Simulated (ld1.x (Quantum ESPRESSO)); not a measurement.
# A PAW potential for selenium, from input to tests

Task: generate the file, and judge it by its errors in other configurations, its logarithmic derivatives, its ghosts and its cutoff.

Method: ld1.x (Quantum ESPRESSO) 7.5, PBE, scalar-relativistic.

## (1) The atom and the settings

Typed settings, in words:

* element: selenium (Se, Z = 34)
* type: PAW
* frozen core: [Ar]
* valence charge: 16
* reference configuration: 3d10 4s2 4p4
* partial waves: 4s (bound): rcut 1.30, rcutus 1.75 bohr; 4s channel at 1.55 Ry: rcut 1.30, rcutus 1.75 bohr; 4p (bound): rcut 1.15, rcutus 1.50 bohr; 4p channel at 0.05 Ry: rcut 1.15, rcutus 1.50 bohr; 3d (bound): rcut 0.45, rcutus 0.60 bohr; 3d channel at -2.95 Ry: rcut 0.45, rcutus 0.60 bohr
* local potential: all-electron potential smoothed inside 0.60 bohr (lloc = -1)
* core correction: Bessel-smoothed model core, default radius (core density twice the valence density)
* augmentation charge: BESSEL, radius 0.35 bohr

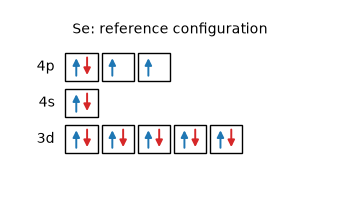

The outer shells as boxes. The arrows follow Hund's rule for the drawing; the calculation itself is spin-unpolarised.

The nodes and maxima of the atom's own shells, from an earlier all-electron run, set the scale for the radii.

All-electron outer shells of the reference configuration (PBE, scalar-relativistic, ld1.x):

```
shell  level (eV)  outermost node (bohr)  outermost maximum (bohr)
   3s     -213.51                   0.24                      0.50
   3p     -152.98                   0.21                      0.50
   3d      -53.12                      –                      0.45
   4s      -17.29                   0.70                      1.51
   4p       -6.51                   0.74                      1.82
```

## (2) Generating the potential

Se.in

```
 &input
   title='Se', zed=34., rel=1, dft='PBE', iswitch=3,
   config='[Ar] 3d10 4s2 4p4',
   nld=3, rlderiv=1.90, eminld=-6.0, emaxld=5.0, deld=0.02
 /
 &inputp
   pseudotype=3, lpaw=.true., tm=.true., lloc=-1, rcloc=0.60,
   nlcc=.true., new_core_ps=.true.,
   which_augfun='BESSEL', rmatch_augfun=0.35,
   file_pseudopw='Se.UPF', file_wfcaegen='ae.wfc', file_wfcncgen='nc.wfc', file_beta='beta', file_chi='chi', file_wfcusgen='us.wfc'
 /
6
4S  1  0   2.00   0.00  1.30  1.75  0.0
4S  1  0   0.00   1.55  1.30  1.75  0.0
4P  2  1   4.00   0.00  1.15  1.50  0.0
4P  2  1   0.00   0.05  1.15  1.50  0.0
3D  3  2  10.00   0.00  0.45  0.60  0.0
3D  3  2   0.00  -2.95  0.45  0.60  0.0
 &test
   configts(1)='3d10 4s2 4p4'
 /
```

Launch:

```sh
$ ld1.x < Se.in > Se.out
```

What the program wrote to Se.out (without the banner and most projector matrices):

```text
     Program LD1 v.7.5
     --------------------------- All-electron run ----------------------------

     Se
     scalar relativistic calculation

     atomic number is 34.00
     dft =PBE   lsd =0 sic =0 latt =0  beta=0.20 tr2=1.0E-14
     Exchange-correlation= PBE
                           (   1   4   3   4   0   0   0)
     mesh =1211 r(mesh) =  99.34906 a.u. xmin = -7.00 dx = 0.01250
     1 Ry =  13.60569312 eV, c = 137.03599908

     n l     nl                  e(Ry)          e(Ha)          e(eV)
     1 0     1S 1( 2.00)      -919.1109      -459.5554    -12505.1404
     2 0     2S 1( 2.00)      -118.1270       -59.0635     -1607.1992
     2 1     2P 1( 6.00)      -103.8987       -51.9494     -1413.6139
     3 0     3S 1( 2.00)       -15.6929        -7.8465      -213.5132
     3 1     3P 1( 6.00)       -11.2438        -5.6219      -152.9802
     3 2     3D 1(10.00)        -3.9046        -1.9523       -53.1252
     4 0     4S 1( 2.00)        -1.2706        -0.6353       -17.2871
     4 1     4P 1( 4.00)        -0.4786        -0.2393        -6.5114

     final scf error:  7.2E-15 reached in  37 iterations

     Etot =   -4859.930912 Ry,   -2429.965456 Ha,  -66122.728588 eV

     Ekin =    4959.210068 Ry,    2479.605034 Ha,   67473.490323 eV
     Encl =  -11716.142983 Ry,   -5858.071491 Ha, -159406.246009 eV
     Eh   =    2072.608841 Ry,    1036.304420 Ha,   28199.279851 eV
     Exc  =    -175.606838 Ry,     -87.803419 Ha,   -2389.252753 eV

     normalization and overlap integrals

     s(1S/1S) =  1.000000  <r> =   0.0441  <r2> =    0.0026  r(max) =   0.0287
     s(2S/2S) =  1.000000  <r> =   0.1959  <r2> =    0.0453  r(max) =   0.1651
     s(2P/2P) =  1.000000  <r> =   0.1711  <r2> =    0.0359  r(max) =   0.1318
     s(3S/3S) =  1.000000  <r> =   0.5740  <r2> =    0.3794  r(max) =   0.5021
     s(3P/3P) =  1.000000  <r> =   0.5896  <r2> =    0.4078  r(max) =   0.5021
     s(3D/3D) =  1.000000  <r> =   0.6306  <r2> =    0.4978  r(max) =   0.4544
     s(4S/4S) =  1.000000  <r> =   1.7954  <r2> =    3.7077  r(max) =   1.5085
     s(4P/4P) =  1.000000  <r> =   2.3024  <r2> =    6.2781  r(max) =   1.8196

     ------------------------ End of All-electron run ------------------------

     --------------------- Generating PAW atomic setup --------------------

      Generating local potential from pseudized AE potential:
      Matching radius rcloc =   0.6000

      Local pseudo, rcloc= 0.606 Estimated cut-off energy=    66.39 Ry

      Computing core charge for nlcc:

       r > 0.26 : true rho core
      Core charge pseudized with two Bessel functions
      Integrated core pseudo-charge :  15.37
      Wfc-us  4S rcutus= 1.731  Estimated cut-off energy=    15.55 Ry
      Wfc-us  4S rcutus= 1.731  Estimated cut-off energy=    22.59 Ry
      Wfc-us  4P rcutus= 1.490  Estimated cut-off energy=    32.40 Ry
      Wfc-us  4P rcutus= 1.490  Estimated cut-off energy=    33.06 Ry
      Wfc-us  3D rcutus= 0.606  Estimated cut-off energy=   308.99 Ry
      Wfc-us  3D rcutus= 0.606  Estimated cut-off energy=   311.99 Ry

     Required augmentation: BESSEL   radius:    0.350000
     Suggested rho cutoff for augmentation: 792.92 Ry

     Estimated PAW energy = -401.557922 Ryd

     The PAW screened D coefficients
     5.51438     5.20504     0.00000     0.00000     0.00000     0.00000
     5.20504     4.96490     0.00000     0.00000     0.00000     0.00000
     0.00000     0.00000     0.66338     0.79957     0.00000     0.00000
     0.00000     0.00000     0.79957     0.96349     0.00000     0.00000
     0.00000     0.00000     0.00000     0.00000    -4.80828    -3.24791
     0.00000     0.00000     0.00000     0.00000    -3.24791    -2.19289

     The PAW descreened D coefficients (US)
   -15.85976   -14.35630     0.00000     0.00000     0.00000     0.00000
   -14.35630   -13.06484     0.00000     0.00000     0.00000     0.00000
     0.00000     0.00000    -0.07674    -0.20486     0.00000     0.00000
     0.00000     0.00000    -0.20486    -0.37480     0.00000     0.00000
     0.00000     0.00000     0.00000     0.00000     3.47028     2.49434
     0.00000     0.00000     0.00000     0.00000     2.49434     1.78739

     ------------------- End of pseudopotential generation -------------------

     [... the all-electron block is printed once more ...]


     Computing logarithmic derivative in   1.90106
     Computing logarithmic derivative in   1.90106
     Computing the partial wave expansion
     R is outside the sphere for l=    0 j= 0.00
     R is outside the sphere for l=    0 j= 0.00
     R is outside the sphere for l=    1 j= 0.00
     R is outside the sphere for l=    1 j= 0.00
     R is outside the sphere for l=    2 j= 0.00
     R is outside the sphere for l=    2 j= 0.00

     ---------------------- Testing the pseudopotential ----------------------

     Se
     scalar relativistic calculation

     atomic number is 34.00   valence charge is 16.00
     dft = SLA  PW   PBX  PBC   lsd =0 sic =0 latt =0  beta=0.20 tr2=1.0E-14
     mesh =1211 r(mesh) =  99.34906 xmin = -7.00 dx = 0.01250

     n l     nl             e AE (Ry)        e PS (Ry)    De AE-PS (Ry)
     3 2     3D   1(10.00)       -3.90463       -3.90485        0.00022
     1 0     4S   1( 2.00)       -1.27058       -1.27057       -0.00001
     2 1     4P   1( 4.00)       -0.47858       -0.47858        0.00001

     eps = 7.0E-15  iter =  6

     Etot =   -4859.930912 Ry,   -2429.965456 Ha,  -66122.728588 eV
     Etotps =  -401.558952 Ry,    -200.779476 Ha,   -5463.487868 eV

     Ekin =     416.395638 Ry,     208.197819 Ha,    5665.351275 eV
     Encl =    -871.387391 Ry,    -435.693695 Ha,  -11855.829430 eV
     Ehrt =     229.039250 Ry,     114.519625 Ha,    3116.237750 eV
     Ecxc =    -175.606450 Ry,     -87.803225 Ha,   -2389.247463 eV
     (Ecc =     -76.351814 Ry,     -38.175907 Ha,   -1038.819353 eV)

     ---------------------- End of pseudopotential test ----------------------
```

Wall time 2.8 s (1 thread, shared host). This counts the later configuration tests of the new file too.

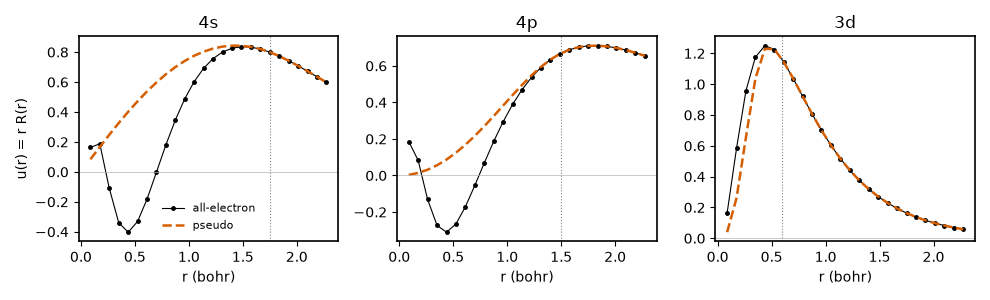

Bound waves of the atom and their pseudo partners (4s, 4p, 3d), with the matching radii dotted. The curves join 26 sampled radii, too few to resolve the innermost nodes.

## (3) Testing the new file in other configurations

Se.test.in

```
 &input
   title='Se', zed=34., rel=1, dft='PBE', iswitch=2,
   config='[Ar] 3d10 4s2 4p4'
 /
 &test
   file_pseudo='Se.UPF', nconf=8,
   configts(1)='3d10 4s2 4p4',
   configts(2)='3d10 4s2 4p3',
   configts(3)='3d10 4s2 4p2',
   configts(4)='3d10 4s2 4p1',
   configts(5)='3d10 4s2 4p3.5',
   configts(6)='3d10 4s0 4p6',
   configts(7)='3d10 4s2 4p0',
   configts(8)='3d10 4s2 4p4.3'
 /
```

Launch:

```sh
$ ld1.x < Se.test.in > Se.test.out
```

Se.test.out, the pseudopotential blocks:

```text
     ---------------------- Testing the pseudopotential ----------------------

     Se
     scalar relativistic calculation

     atomic number is 34.00   valence charge is 16.00
     dft =SLA  PW   PBX  PBC   lsd =0 sic =0 latt =0  beta=0.20 tr2=1.0E-14
     mesh =1211 r(mesh) =  99.34906 xmin = -7.00 dx = 0.01250

     n l     nl             e AE (Ry)        e PS (Ry)    De AE-PS (Ry)
     3 2     3D   1(10.00)       -3.90463       -3.90485        0.00022
     1 0     4S   1( 2.00)       -1.27058       -1.27057       -0.00001
     2 1     4P   1( 4.00)       -0.47858       -0.47858        0.00001

     eps = 7.0E-15  iter =  6

     Etot =   -4859.930912 Ry,   -2429.965456 Ha,  -66122.728588 eV
     Etotps =  -401.558952 Ry,    -200.779476 Ha,   -5463.487868 eV

     Ekin =     416.395638 Ry,     208.197819 Ha,    5665.351275 eV
     Encl =    -871.387391 Ry,    -435.693695 Ha,  -11855.829430 eV
     Ehrt =     229.039250 Ry,     114.519625 Ha,    3116.237750 eV
     Ecxc =    -175.606450 Ry,     -87.803225 Ha,   -2389.247463 eV
     (Ecc =     -76.351814 Ry,     -38.175907 Ha,   -1038.819353 eV)

     ---------------------- End of pseudopotential test ----------------------

     ---------------------- Testing the pseudopotential ----------------------

     Se
     [...]
     n l     nl             e AE (Ry)        e PS (Ry)    De AE-PS (Ry)
     3 2     3D   1(10.00)       -4.67522       -4.67447       -0.00075
     1 0     4S   1( 2.00)       -1.97407       -1.97524        0.00117
     2 1     4P   1( 3.00)       -1.13236       -1.13229       -0.00007

     eps = 8.5E-15  iter = 15

     Etot =   -4859.133820 Ry,   -2429.566910 Ha,  -66111.883602 eV
     Etotps =  -400.761847 Ry,    -200.380923 Ha,   -5452.642701 eV
     dEtot_ae =       0.797092 Ry
     dEtot_ps =       0.797105 Ry,   Delta E=      -0.000013 Ry

     [...]
     ---------------------- End of pseudopotential test ----------------------

     ---------------------- Testing the pseudopotential ----------------------

     Se
     [...]
     n l     nl             e AE (Ry)        e PS (Ry)    De AE-PS (Ry)
     3 2     3D   1(10.00)       -5.57233       -5.57187       -0.00046
     1 0     4S   1( 2.00)       -2.76610       -2.76846        0.00236
     2 1     4P   1( 2.00)       -1.87154       -1.87152       -0.00002

     eps = 9.2E-15  iter = 15

     Etot =   -4857.638255 Ry,   -2428.819128 Ha,  -66091.535400 eV
     Etotps =  -399.266154 Ry,    -199.633077 Ha,   -5432.292766 eV
     dEtot_ae =       2.292657 Ry
     dEtot_ps =       2.292798 Ry,   Delta E=      -0.000141 Ry

     [...]
     ---------------------- End of pseudopotential test ----------------------

     ---------------------- Testing the pseudopotential ----------------------

     Se
     [...]
     n l     nl             e AE (Ry)        e PS (Ry)    De AE-PS (Ry)
     3 2     3D   1(10.00)       -6.57383       -6.57540        0.00157
     1 0     4S   1( 2.00)       -3.62504       -3.62846        0.00342
     2 1     4P   1( 1.00)       -2.67637       -2.67663        0.00025

     eps = 3.4E-15  iter = 21

     Etot =   -4855.369484 Ry,   -2427.684742 Ha,  -66060.667194 eV
     Etotps =  -396.996923 Ry,    -198.498462 Ha,   -5401.418306 eV
     dEtot_ae =       4.561428 Ry
     dEtot_ps =       4.562029 Ry,   Delta E=      -0.000600 Ry

     [...]
     ---------------------- End of pseudopotential test ----------------------

     ---------------------- Testing the pseudopotential ----------------------

     Se
     [...]
     n l     nl             e AE (Ry)        e PS (Ry)    De AE-PS (Ry)
     3 2     3D   1(10.00)       -4.27213       -4.27175       -0.00037
     1 0     4S   1( 2.00)       -1.60936       -1.60993        0.00057
     2 1     4P   1( 3.50)       -0.79310       -0.79306       -0.00004

     eps = 8.0E-15  iter = 13

     Etot =   -4859.614169 Ry,   -2429.807084 Ha,  -66118.419074 eV
     Etotps =  -401.242207 Ry,    -200.621104 Ha,   -5459.178339 eV
     dEtot_ae =       0.316743 Ry
     dEtot_ps =       0.316745 Ry,   Delta E=      -0.000001 Ry

     [...]
     ---------------------- End of pseudopotential test ----------------------

     ---------------------- Testing the pseudopotential ----------------------

     Se
     [...]
     n l     nl             e AE (Ry)        e PS (Ry)    De AE-PS (Ry)
     3 2     3D   1(10.00)       -4.13339       -4.18049        0.04710  !
     1 0     4S   1( 0.00)       -1.38798       -1.34227       -0.04571  !
     2 1     4P   1( 6.00)       -0.56637       -0.56558       -0.00080

     eps = 9.7E-15  iter = 23

     Etot =   -4858.316587 Ry,   -2429.158293 Ha,  -66100.764575 eV
     Etotps =  -399.981796 Ry,    -199.990898 Ha,   -5442.029575 eV
     dEtot_ae =       1.614325 Ry
     dEtot_ps =       1.577155 Ry,   Delta E=       0.037170 Ry

     [...]
     ---------------------- End of pseudopotential test ----------------------

     ---------------------- Testing the pseudopotential ----------------------

     Se
     [...]
     n l     nl             e AE (Ry)        e PS (Ry)    De AE-PS (Ry)
     3 2     3D   1(10.00)       -7.66598       -7.67131        0.00533  !
     1 0     4S   1( 2.00)       -4.53649       -4.54089        0.00440
     2 1     4P   1( 0.00)       -3.53323       -3.53398        0.00076

     eps = 9.6E-15  iter = 21

     Etot =   -4852.269044 Ry,   -2426.134522 Ha,  -66018.483566 eV
     Etotps =  -393.895449 Ry,    -196.947724 Ha,   -5359.220600 eV
     dEtot_ae =       7.661868 Ry
     dEtot_ps =       7.663503 Ry,   Delta E=      -0.001635 Ry

     [...]
     ---------------------- End of pseudopotential test ----------------------

     ---------------------- Testing the pseudopotential ----------------------

     Se
     [...]
     n l     nl             e AE (Ry)        e PS (Ry)    De AE-PS (Ry)
     3 2     3D   1(10.00)       -3.70386       -3.70450        0.00063
     1 0     4S   1( 2.00)       -1.08231       -1.08198       -0.00033
     2 1     4P   1( 4.30)       -0.30396       -0.30399        0.00003

     eps = 9.1E-15  iter = 10

     Etot =   -4860.047981 Ry,   -2430.023990 Ha,  -66124.321392 eV
     Etotps =  -401.676021 Ry,    -200.838010 Ha,   -5465.080673 eV
     dEtot_ae =      -0.117069 Ry
     dEtot_ps =      -0.117069 Ry,   Delta E=       0.000000 Ry

     [...]
     ---------------------- End of pseudopotential test ----------------------
```

Excitation and ionisation energies from 3d10 4s2 4p4, with the error of the potential.

```csv
valence configuration,charge,ΔE all-electron (eV),error AE − PS (meV)
3d10 4s2 4p3,+1,10.845,-0.2
3d10 4s2 4p2,+2,31.193,-1.9
3d10 4s2 4p1,+3,62.061,-8.2
3d10 4s2 4p3.5,+0.5,4.310,0.0
3d10 4s0 4p6,0,21.964,+506
3d10 4s2 4p0,+4,104.245,-22
3d10 4s2 4p4.3,-0.3,-1.593,0.0
```

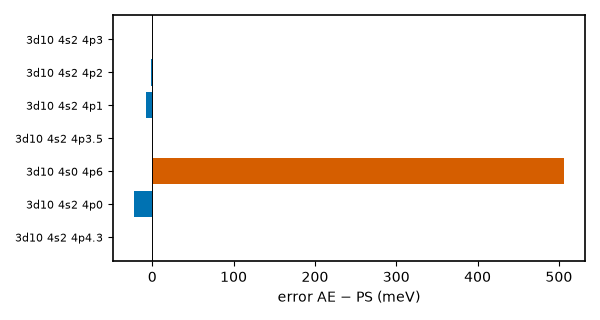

Error of the potential in each test configuration.

## (4) Logarithmic derivatives

Taken from the files of the generation run. The phase is arctan(r·u′/u) with u = r·R, unwrapped, with energies in Ry. A pole is an energy at which the radial function vanishes at the test radius. The pseudo phase is shifted by a multiple of π to meet the all-electron one at the reference energy. Levels narrower than the energy grid can be missing from the poles. Left out: s, where the overlap operator is not positive , so their phases aren't trusted. The last column is the largest difference on the grid between −1 and +1 Ry.

```tsv
channel	radius (bohr)	reference (Ry)	poles AE	poles PS	window around the reference with phases within 0.05 rad (Ry)	largest difference near zero (rad)
p	1.90	-0.48	3.18	3.17	the whole range	0.000
d	1.90	-3.90	-3.84	-3.84	the whole range	0.002
```

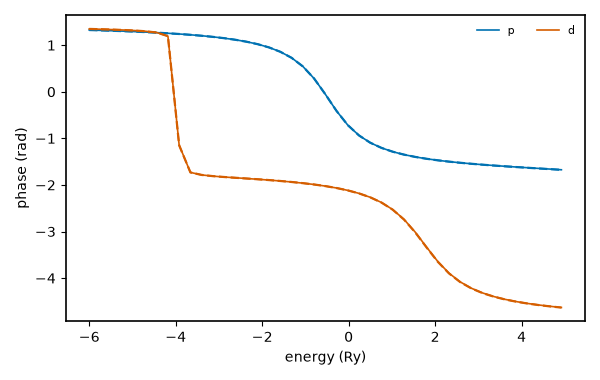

All-electron (solid) and pseudo (dashed) phases against energy.

## (5) Cutoff and ghost test in a Bessel basis

This step uses the generator's waves and projectors in a separate script. Basis: spherical Bessel functions vanishing at 20 bohr, q² up to the cutoff; potential fixed at the reference.

No cutoffs are read. The overlap operator is not positive in s (lowest eigenvalue -0.179), so the test is not defined there. Ghost test: ghost state, bound below the all-electron valence or empty levels of the same l: p at -149.4 eV (s not tested).

## (6) Outcome

```
                                                quantity                       value
                                                 cutoffs              not determined
                                            bound ghosts             p at -149.45 eV
                            largest test error (AE − PS)  +506 meV, for 3d10 4s0 4p6
largest phase difference near zero energy, channels read                   0.002 rad
         lowest eigenvalue of the overlap (Bessel basis)                  -0.179 (s)
```

A bound ghost (p) makes it unfit for use: electrons can fall into a state that the atom doesn't have. Close by lies the frozen 3p level (-153.0 eV). The overlap operator is not positive definite in s, so a plane-wave run would break down once the basis is large enough. By total energies transferability is poor: the largest error is 506 meV on 22.0 eV, for 3d10 4s0 4p6. No cutoffs are read. Near zero energy the phases of the channels with partial waves that could be evaluated agree within 0.002 rad. These are tests on the free atom; a crystal test is still owed.
